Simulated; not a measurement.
## La on Cu(111): change of the work function

Wanted: Δφ(θ) for La/Cu(111), starting from the fcc site.

Program: an electronic-structure code. Level of theory: plane-wave DFT, PBE, built-in PAW, in the first sound run; inputs show where later runs differ. Results are calculated unless marked as measured.

### 1. Set-up

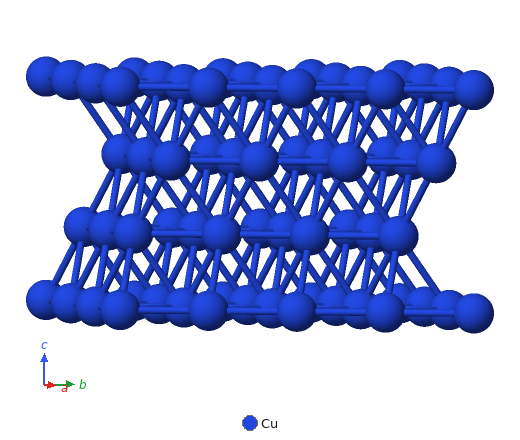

The starting structure, seen from the side, with the c axis up (copper blue). 3×4×1 cells are drawn. Some periodic images of atoms are drawn too.

The cell holds 4 atoms: 4 Cu. Its edges and angles: a = 2.553 Å, b = 2.553 Å, c = 24.253 Å, α = 90.0°, β = 90.0°, γ = 60.0°. Vacuum lies along c.

### 2. The clean slab

The bare slab comes first, as the zero from which every change is counted. The two lowest layers are held at bulk places and the upper ones relax. The dipole correction removes the false field that a one-sided slab makes across the periodic vacuum, so each face gets a flat vacuum level of its own.

File input.yaml:

```yaml
crystal:
  lattice:
    - [2.5526554801, 0.0, 0.0]
    - [1.27632774, 2.2106644929, 0.0]
    - [0.0, 0.0, 24.2527034153]
  atoms:
    - { symbol: Cu, position: [0.0, 0.0, 0.3710926508] }
    - { symbol: Cu, position: [0.3333333333, 0.3333333333, 0.4570308836] }
    - { symbol: Cu, position: [0.6666666667, 0.6666666667, 0.5429691164] }
    - { symbol: Cu, position: [0.0, 0.0, 0.6289073492] }
kpoints:
  mp_grid: { grid: [13, 13, 1] }
hamiltonian:
  xc: pbe
scf:
  occupations: { method: fermi_dirac, width: 0.1 }
  convergence: { dr2_threshold: 1.0e-08 }
efield:
  axis: 3
  dipole_correction: true
  ramp_position: 0.97
  ramp_width: 0.06
relax:
  f_tol: 0.02
  max_steps: 60
  constraints: [{ sites: [0, 1] }]
output:
  write_potential: true
  write_density: true
  volumetric_format: npy
```

Started as:

```
$ dft run input.yaml --threads 4 --pin off --max-ram 12288MiB --backend cpu --events-out ev --progress --plain --runs-dir out
```

Numbers of over 12 decimals in the logs are rounded to 6 here.

Output:

```text
Engine: dft, aarch64-unknown-linux-gnu
Pseudopotentials: kind: paw
Pseudopotential: Cu, paw, valence charge 19, recommended cutoff 420 eV (normal), Cu.paw
Functional definition: PBE
  parameter kappa = 0.804
  parameter beta = 0.066725
  exchange = pbe_x(kappa = kappa, mu = beta*pi^2/3)
  correlation = pbe_c(beta = beta)
Crystal: 4 atoms, lattice volume = 136.860 Å³
Basis set: ecut = 420 eV, 2739 PW (Γ), exchange–correlation on 36×36×360 points (8 copies of the dense FFT grid, shifted against one another)
Bands: 46, of which v1, the nominal top of the filled ones, is band 38 counted from 1 (37 counted from 0)
Symmetry: 6 space group operations
k-points: 21 of 169 (time reversal used)
Non-local potential: Cu, projectors of the file, l = 0: 3, l = 1: 2, l = 2: 3, l = 3: 1
PAW form: soft (Blöchl's): semilocal exchange-correlation on the pseudo side does not see the compensation charge
PAW one-centre angular grid: Cu, 590 points (default); XC on 64 Gauss nodes
Initial density: superposition of atomic densities (neutral atoms: chi_scale 0, normalization atom), corrected by the library's trained network
Initial wavefunctions: pseudopotential atomic-orbital guess
Functional: x = pbe(κ = 0.804, μ = 0.219515), c = pbe(β = 0.066725)
SCF iter   1: F=—  HF=-26499.775584 eV  |F-HF|=—  |Δ(HF+E_count)|=         —  Δρ=1.58e-3  dr2=3.12e-2  ethr=1.77e-3  p=0.000 e·Å  D=5.28e-14 V/Å  ΔV_dip=-0.00 eV  dr2_dipole=7.11e-8  V_vac-E_F(+/−)=4.76/4.76 eV  ⟨swp⟩=8.6  Hψ=4268  notcnv=0  defer=14
efield: sawtooth ramp at fractional position 0.9700 (set: `efield.ramp_position`, or a place that a band, a saddle search or an elastic batch's reference lends), width 0.0600; the density the first Hamiltonian is built on has a dipole p = 0.000 e·Å; the dipole correction subtracts the counter field D = 5.28e-14 V/Å, which shifts the + side's vacuum level by -0.00 eV against the − side's; the planar-averaged density in the ramp window peaks in size at 4.1e-5 e/Å³
preconditioner: auto → LDOS  [metal: Δε(μ)=0.060 eV  Ē_g=8.396 eV  σ=0.100 eV  W_gap=0.15  n_scr=18 (ndim 8)  ℏωp=21.1 eV  f_vac=0.614  D(μ)=1.58/eV (n_scr^D=10)  β→1.0]
SCF iter   2: F=—  HF=-26499.778994 eV  |F-HF|=—  |Δ(HF+E_count)|=   3.41e-3  Δρ=3.28e-3  dr2=1.06e-2  ethr=4.11e-5  p=-0.000 e·Å  D=-2.36e-5 V/Å  ΔV_dip=0.00 eV  dr2_dipole=7.07e-8  V_vac-E_F(+/−)=4.82/4.82 eV  ⟨swp⟩=2.8  Hψ=1892  notcnv=0  defer=27
SCF iter   3: F=—  HF=-26499.777029 eV  |F-HF|=—  |Δ(HF+E_count)|=   1.96e-3  Δρ=5.15e-4  dr2=3.62e-4  ethr=1.39e-5  p=-0.000 e·Å  D=-7.60e-6 V/Å  ΔV_dip=0.00 eV  dr2_dipole=4.85e-8  V_vac-E_F(+/−)=4.81/4.81 eV  ⟨swp⟩=2.0  Hψ=1367  notcnv=0  defer=27
SCF iter   4: F=—  HF=-26499.777128 eV  |F-HF|=—  |Δ(HF+E_count)|=   9.89e-5  Δρ=6.34e-4  dr2=5.50e-4  ethr=4.76e-7  p=-0.000 e·Å  D=-2.31e-6 V/Å  ΔV_dip=0.00 eV  dr2_dipole=1.34e-9  V_vac-E_F(+/−)=4.81/4.81 eV  ⟨swp⟩=3.0  Hψ=1979  notcnv=0  defer=27
SCF iter   5: F=—  HF=-26499.777115 eV  |F-HF|=—  |Δ(HF+E_count)|=   1.31e-5  Δρ=1.85e-4  dr2=2.94e-5  ethr=4.76e-7  p=0.000 e·Å  D=7.81e-7 V/Å  ΔV_dip=-0.00 eV  dr2_dipole=9.29e-13  V_vac-E_F(+/−)=4.82/4.82 eV  ⟨swp⟩=2.0  Hψ=1418  notcnv=0  defer=27
SCF iter   6: F=—  HF=-26499.777120 eV  |F-HF|=—  |Δ(HF+E_count)|=   4.55e-6  Δρ=1.11e-4  dr2=1.11e-5  ethr=3.87e-8  p=0.000 e·Å  D=5.91e-7 V/Å  ΔV_dip=-0.00 eV  dr2_dipole=4.01e-11  V_vac-E_F(+/−)=4.82/4.82 eV  ⟨swp⟩=2.9  Hψ=1794  notcnv=0  defer=27
SCF iter   7: F=—  HF=-26499.777126 eV  |F-HF|=—  |Δ(HF+E_count)|=   6.69e-6  Δρ=4.02e-5  dr2=1.75e-6  ethr=1.46e-8  p=0.000 e·Å  D=3.53e-7 V/Å  ΔV_dip=-0.00 eV  dr2_dipole=1.93e-11  V_vac-E_F(+/−)=4.82/4.82 eV  ⟨swp⟩=2.3  Hψ=1196  notcnv=0  defer=27
SCF iter   8: F=—  HF=-26499.777115 eV  |F-HF|=—  |Δ(HF+E_count)|=   1.12e-5  Δρ=4.60e-6  dr2=7.10e-8  ethr=2.30e-9  p=0.000 e·Å  D=1.59e-7 V/Å  ΔV_dip=-0.00 eV  dr2_dipole=1.71e-12  V_vac-E_F(+/−)=4.82/4.82 eV  ⟨swp⟩=2.0  Hψ=1332  notcnv=0  defer=27
SCF iter   9: F=-26499.777115 eV  HF=-26499.777115 eV  |F-HF|=5.18e-8  |Δ(HF+E_count)|=   1.04e-7  Δρ=1.82e-6  dr2=5.69e-9  ethr=1.32e-11  p=-0.000 e·Å  D=-1.14e-7 V/Å  ΔV_dip=0.00 eV  dr2_dipole=6.26e-13  V_vac-E_F(+/−)=4.82/4.82 eV  ⟨swp⟩=8.0  Hψ=6957  notcnv=0
SCF 1 converged in 9 iterations: F = -26499.777115 eV  dr2 = 5.69e-9
  greatest PAW one-centre occupation: 1.000 electrons in one spin orbital (limit 2), on the Cu atom at site 0 (counted from 0), in its partial waves of l = 0
relax step   1: F+E_penalty+E_count = -26499.77711533 eV  Δ(F+E_penalty+E_count) = +0.000e0 eV  max|allowed force component| = 4.533e-2 eV/Å  Δτ_max = 0.0000 Å  (9 SCF iters, accepted)
Initial density: handed on by an earlier stage of this run
Initial wavefunctions: those handed on with the density
iter 1 solved again at ethr=1.62e-7 eV; its pass at ethr=3.10e-3 eV (dr2=1.23e-4 eV) is discarded
SCF iter   1: F=—  HF=-26499.777328 eV  |F-HF|=—  |Δ(HF+E_count)|=         —  Δρ=4.21e-4  dr2=1.23e-4  ethr=1.62e-7  p=0.000 e·Å  D=1.89e-7 V/Å  ΔV_dip=-0.00 eV  dr2_dipole=4.28e-7  V_vac-E_F(+/−)=4.82/4.82 eV  ⟨swp⟩=2.8  Hψ=3048  notcnv=0  defer=34
efield: sawtooth ramp at fractional position 0.9700 (set: `efield.ramp_position`, or a place that a band, a saddle search or an elastic batch's reference lends), width 0.0600; the density the first Hamiltonian is built on has a dipole p = 0.000 e·Å; the dipole correction subtracts the counter field D = 1.89e-7 V/Å, which shifts the + side's vacuum level by -0.00 eV against the − side's; the planar-averaged density in the ramp window peaks in size at 2.7e-5 e/Å³
preconditioner: auto → LDOS  [metal: Δε(μ)=0.061 eV  Ē_g=8.474 eV  σ=0.100 eV  W_gap=0.15  n_scr=18 (ndim 8)  ℏωp=21.1 eV  f_vac=0.614  D(μ)=1.59/eV (n_scr^D=10)  β→1.0]
SCF iter   2: F=—  HF=-26499.777285 eV  |F-HF|=—  |Δ(HF+E_count)|=   4.29e-5  Δρ=2.68e-4  dr2=9.86e-5  ethr=1.62e-7  p=0.000 e·Å  D=2.08e-4 V/Å  ΔV_dip=-0.01 eV  dr2_dipole=1.31e-5  V_vac-E_F(+/−)=4.82/4.82 eV  ⟨swp⟩=2.0  Hψ=1652  notcnv=0  defer=34
SCF iter   3: F=—  HF=-26499.777283 eV  |F-HF|=—  |Δ(HF+E_count)|=   1.87e-6  Δρ=3.14e-4  dr2=8.63e-5  ethr=1.30e-7  p=-0.000 e·Å  D=-5.57e-5 V/Å  ΔV_dip=0.00 eV  dr2_dipole=2.88e-6  V_vac-E_F(+/−)=4.82/4.82 eV  ⟨swp⟩=2.0  Hψ=1696  notcnv=0  defer=34
SCF iter   4: F=—  HF=-26499.777271 eV  |F-HF|=—  |Δ(HF+E_count)|=   1.21e-5  Δρ=9.15e-5  dr2=8.40e-6  ethr=1.14e-7  p=-0.000 e·Å  D=-2.48e-5 V/Å  ΔV_dip=0.00 eV  dr2_dipole=4.91e-7  V_vac-E_F(+/−)=4.82/4.82 eV  ⟨swp⟩=2.2  Hψ=1252  notcnv=0  defer=34
SCF iter   5: F=—  HF=-26499.777278 eV  |F-HF|=—  |Δ(HF+E_count)|=   6.63e-6  Δρ=4.40e-5  dr2=1.80e-6  ethr=1.10e-8  p=0.000 e·Å  D=2.79e-6 V/Å  ΔV_dip=-0.00 eV  dr2_dipole=1.26e-7  V_vac-E_F(+/−)=4.82/4.82 eV  ⟨swp⟩=2.1  Hψ=1358  notcnv=0  defer=34
SCF iter   6: F=—  HF=-26499.777277 eV  |F-HF|=—  |Δ(HF+E_count)|=   3.73e-7  Δρ=8.51e-6  dr2=1.31e-7  ethr=2.36e-9  p=-0.000 e·Å  D=-1.83e-6 V/Å  ΔV_dip=0.00 eV  dr2_dipole=2.67e-8  V_vac-E_F(+/−)=4.82/4.82 eV  ⟨swp⟩=2.0  Hψ=1389  notcnv=0  defer=34
SCF iter   7: F=-26499.777278 eV  HF=-26499.777277 eV  |F-HF|=4.39e-8  |Δ(HF+E_count)|=   1.10e-7  Δρ=1.99e-6  dr2=5.45e-9  ethr=1.32e-11  p=-0.000 e·Å  D=-8.46e-7 V/Å  ΔV_dip=0.00 eV  dr2_dipole=9.20e-10  V_vac-E_F(+/−)=4.82/4.82 eV  ⟨swp⟩=8.7  Hψ=7290  notcnv=0
SCF 2 converged in 7 iterations: F = -26499.777278 eV  dr2 = 5.45e-9
relax step   2: F+E_penalty+E_count = -26499.77727754 eV  Δ(F+E_penalty+E_count) = -1.622e-4 eV  max|allowed force component| = 2.714e-2 eV/Å  Δτ_max = 0.0046 Å  (7 SCF iters, accepted)
SCF iter   1: F=—  HF=-26499.777474 eV  |F-HF|=—  |Δ(HF+E_count)|=         —  Δρ=5.59e-4  dr2=2.15e-4  ethr=2.86e-6  p=-0.000 e·Å  D=-4.54e-7 V/Å  ΔV_dip=0.00 eV  dr2_dipole=1.30e-7  V_vac-E_F(+/−)=4.82/4.82 eV  ⟨swp⟩=2.9  Hψ=1965  notcnv=0  defer=34
efield: sawtooth ramp at fractional position 0.9700 (set: `efield.ramp_position`, or a place that a band, a saddle search or an elastic batch's reference lends), width 0.0600; the density the first Hamiltonian is built on has a dipole p = -0.000 e·Å; the dipole correction subtracts the counter field D = -4.54e-7 V/Å, which shifts the + side's vacuum level by +0.00 eV against the − side's; the planar-averaged density in the ramp window peaks in size at 2.7e-5 e/Å³
preconditioner: auto → LDOS  [metal: Δε(μ)=0.062 eV  Ē_g=8.471 eV  σ=0.100 eV  W_gap=0.15  n_scr=18 (ndim 8)  ℏωp=21.1 eV  f_vac=0.613  D(μ)=1.59/eV (n_scr^D=10)  β→1.0]
SCF iter   2: F=—  HF=-26499.777397 eV  |F-HF|=—  |Δ(HF+E_count)|=   7.69e-5  Δρ=3.74e-4  dr2=1.86e-4  ethr=2.83e-7  p=0.000 e·Å  D=2.83e-4 V/Å  ΔV_dip=-0.01 eV  dr2_dipole=2.51e-5  V_vac-E_F(+/−)=4.81/4.82 eV  ⟨swp⟩=2.1  Hψ=1929  notcnv=0  defer=33
SCF iter   3: F=—  HF=-26499.777411 eV  |F-HF|=—  |Δ(HF+E_count)|=   1.41e-5  Δρ=5.40e-4  dr2=2.40e-4  ethr=2.44e-7  p=-0.000 e·Å  D=-9.64e-5 V/Å  ΔV_dip=0.00 eV  dr2_dipole=4.69e-6  V_vac-E_F(+/−)=4.82/4.82 eV  ⟨swp⟩=2.0  Hψ=1749  notcnv=0  defer=33
SCF iter   4: F=—  HF=-26499.777368 eV  |F-HF|=—  |Δ(HF+E_count)|=   4.27e-5  Δρ=1.82e-4  dr2=2.81e-5  ethr=2.44e-7  p=-0.000 e·Å  D=-5.48e-5 V/Å  ΔV_dip=0.00 eV  dr2_dipole=3.95e-7  V_vac-E_F(+/−)=4.82/4.82 eV  ⟨swp⟩=2.0  Hψ=1282  notcnv=0  defer=33
SCF iter   5: F=—  HF=-26499.777374 eV  |F-HF|=—  |Δ(HF+E_count)|=   5.96e-6  Δρ=9.67e-5  dr2=7.63e-6  ethr=3.70e-8  p=0.000 e·Å  D=1.06e-5 V/Å  ΔV_dip=-0.00 eV  dr2_dipole=2.19e-7  V_vac-E_F(+/−)=4.82/4.82 eV  ⟨swp⟩=2.0  Hψ=1328  notcnv=0  defer=33
SCF iter   6: F=—  HF=-26499.777361 eV  |F-HF|=—  |Δ(HF+E_count)|=   1.31e-5  Δρ=2.58e-5  dr2=7.02e-7  ethr=1.00e-8  p=0.000 e·Å  D=8.17e-6 V/Å  ΔV_dip=-0.00 eV  dr2_dipole=6.33e-8  V_vac-E_F(+/−)=4.82/4.82 eV  ⟨swp⟩=2.1  Hψ=1360  notcnv=0  defer=33
SCF iter   7: F=-26499.777361 eV  HF=-26499.777361 eV  |F-HF|=8.74e-8  |Δ(HF+E_count)|=   6.52e-8  Δρ=3.14e-6  dr2=7.38e-9  ethr=1.32e-11  p=0.000 e·Å  D=1.14e-5 V/Å  ΔV_dip=-0.00 eV  dr2_dipole=4.38e-10  V_vac-E_F(+/−)=4.82/4.82 eV  ⟨swp⟩=9.1  Hψ=7755  notcnv=0
SCF 3 converged in 7 iterations: F = -26499.777361 eV  dr2 = 7.38e-9
relax step   3: F+E_penalty+E_count = -26499.77736100 eV  Δ(F+E_penalty+E_count) = -8.346e-5 eV  max|allowed force component| = 4.977e-4 eV/Å  Δτ_max = 0.0063 Å  (7 SCF iters, accepted)
NSCF: frozen V_eff on 21 k-points
the band table was solved once a step of the walk had ended and its energy, with any forces and stress, was formed, with the checks that follow a solve (5173 applications of the Hamiltonian). They found nothing against the state; the energy, forces and stress were not computed again (output.eigenvalues in the input reference)
WARN: The output density's exchange-correlation potential varies sharply where the density is thin. Do not read a vacuum level from v_tot or v_xc, or from such a field of the output density. On a cell that repeats whose density bears no net charge and no dipole along the vacuum's axis use v_es (v_loc + v_h of the components); under efield.dipole_correction with no amplitude use v_es + v_field, which holds any externa [...]
SCF converged after 7 iterations
Free energy (F): -26499.777361 eV
Harris-Foulkes:  -26499.777361 eV  (|F-HF|=8.74e-8)
Internal energy: -26499.726160 eV  (E = F + TS)
E sigma→0 (E₀):  -26499.751761 eV
Entropy (-TS):   -0.051201 eV (-12.800 meV/atom)
Fermi energy:    2.669712 eV
Dipole field:    D = -0.000023 V/Å  (p = -0.000017 e·Å, saw-weighted, corrected)
Work function:   Φ+ = 4.8204 eV   Φ− = 4.8198 eV
Levels:          The Fermi level and band energies are counted from a zero that moves with the ramp; work functions are not
--- Per-component energies (eV) ---
  E_band       = -2495.306339
  E_kinetic    = 1198.599896
  E_local      = -181314.289420  (includes V_loc(G=0)·N_el)
  E_nonlocal   = 1563.684239
  E_hartree    = 89165.537962
  E_xc         = -355.961963
  E_vxc        = -459.133568  (∫ρ·V_xc dr)
  E_paw        = -6655.744889  (= ΣΔE_a)
  E_vpaw       = -1815.244552  (= ΣTr[D̂ρ^β])
  E_aug_tail   = 0.001088  (compensation charges beyond the density's cutoff)
  E_efield     = 0.000000  (sawtooth field / dipole correction)
  E_vefield    = 0.000009  (∫n·V_field dr)
  E_ewald      = 69898.446928
  E_smearing   = -0.051201  (= −TS)
  E_closure    = 0.000000  (closes the sum)
  Σ components = -26499.777361   (vs F -26499.777361, Δ=0.00e0)
--- Forces (eV/Å), atoms counted from 1 ---
  atom   1  Cu     0.00000000     0.00000000     0.00296101
  atom   2  Cu     0.00000000    -0.00000000    -0.00321329
  atom   3  Cu     0.00000000     0.00000000     0.00049772
  atom   4  Cu    -0.00000000     0.00000000    -0.00020858
  max |Σ_I F_I| component: 3.69e-5 eV/Å
--- Band table (eV; the first three rows and the last of 21) ---
  k-point 0: bands = [... 34 lower, 0.6919, 1.0181, 1.0181, 1.1288, 1.1288, 1.4928, 2.4542, 6.9328, ... 4 higher]
  k-point 1: bands = [... 34 lower, 0.7141, 0.8100, 0.9390, 1.0146, 1.1303, 1.8749, 2.9307, 7.0844, ... 4 higher]
  k-point 2: bands = [... 34 lower, 0.6407, 0.7009, 1.0046, 1.1337, 1.1382, 2.5254, 3.9293, 7.5389, ... 4 higher]
  k-point 20: bands = [... 34 lower, 1.0445, 1.0925, 4.9135, 5.8351, 6.8798, 7.2340, 7.4013, 8.3244, ... 4 higher]
--- Relaxed structure (3 steps of the walk, 3 accepted, 0 SCFs on fresh bases) ---
  F+E_penalty+E_count = -26499.77736100 eV   max|allowed force component| = 4.977e-4 eV/Å
  atoms:
    - { symbol: Cu, position: [0.0, 0.0, 0.3710926508] }
    - { symbol: Cu, position: [0.333333, 0.333333, 0.4570308836] }
    - { symbol: Cu, position: [0.666667, 0.666667, 0.543419] }
    - { symbol: Cu, position: [4.422515979500651e-19, 0, 0.629327] }
```

The job ended after 12 s (4 threads of Arm Neoverse V1, shared host; peak memory 0.52 GiB; 44 s of CPU time).

The steps of the relaxation:

| step | energy less that of the first step (eV) | largest force component (eV/Å) |
| --- | --- | --- |
| 1 | 0.0000 | 0.0453 |
| 2 | -0.0002 | 0.0271 |
| 3 | -0.0002 | 0.0005 |

The run keeps the 6 symmetry operations that it works with, so distortions that break them were not tested.

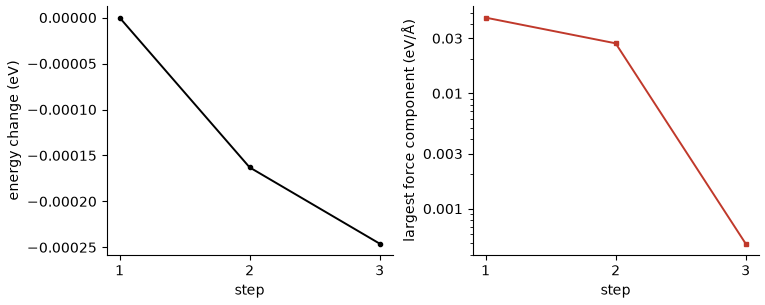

Energy and largest force along the relaxation.

The atoms that moved most (Å):

| atom | dx | dy | dz | length |
| --- | --- | --- | --- | --- |
| Cu3 | 0.000 | 0.000 | 0.011 | 0.011 |
| Cu4 | 0.000 | 0.000 | 0.010 | 0.010 |

Final coordinates:

```cif
data_structure
_symmetry_space_group_name_H-M 'P 1'
_symmetry_Int_Tables_number 1
_cell_length_a 2.5527
_cell_length_b 2.5527
_cell_length_c 24.2527
_cell_angle_alpha 90.000
_cell_angle_beta 90.000
_cell_angle_gamma 60.000
_cell_volume 136.86
loop_
_atom_site_label
_atom_site_type_symbol
_atom_site_fract_x
_atom_site_fract_y
_atom_site_fract_z
_atom_site_occupancy
Cu1 Cu 0.00000 0.00000 0.37109 1
Cu2 Cu 0.33333 0.33333 0.45703 1
Cu3 Cu 0.66667 0.66667 0.54342 1
Cu4 Cu 0.00000 0.00000 0.62933 1
```

This step gave:

| Property | Result |
| --- | --- |
| energy at zero smearing | -26499.7518 eV |
| work function, upper face | 4.820 eV |
| dipole along the normal | -1.71e-5 e·Å |

Running mean over 2.084 Å of the planar mean; the ramp of the sawtooth is left out. The electron's electrostatic potential energy less the Fermi level by z:

| z (Å) | electron's electrostatic potential energy less the Fermi level (eV) |
| --- | --- |
| 3 | 4.82 |
| 4 | 4.82 |
| 5 | 4.82 |
| 6 | 4.77 |
| 7 | 4.15 |
| 8 | -2.68 |
| 9 | -8.46 |
| 10 | -8.74 |
| 11 | -8.84 |
| 12 | -8.74 |
| 13 | -8.84 |
| 14 | -8.78 |
| 15 | -8.62 |
| 16 | -5.26 |
| 17 | 3.42 |
| 18 | 4.72 |
| 19 | 4.81 |
| 20 | 4.82 |
| 21 | 4.82 |

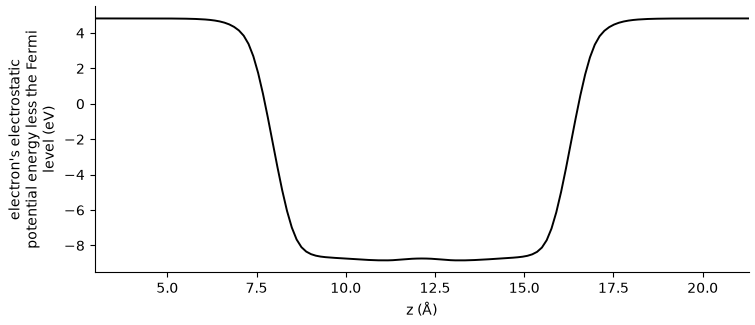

Electron's electrostatic potential energy less the Fermi level, plotted against z.

The relaxation took 3 steps and lowered the energy by 2.5e-4 eV; the largest force on the free atoms ends at 5.0e-4 eV/Å.

The work function of the upper face is 4.82 eV.

(Continued in part 2 of 5.)

[Logs are printed without paths, hosts, clocks, repeated set-up lines and the standing remarks that a program may print on its own settings, such as how far it seeks lower states.]

[Hosts, paths, dates, database ids (printed as entryN), source tags and the programs' standing remarks are cut or masked in the printed files.]

[Maps of the electrostatic potential energy from the program leave out the sawtooth potential of an applied field or a dipole correction, so their vacuum need not be flat; planar profiles and work functions include it.]
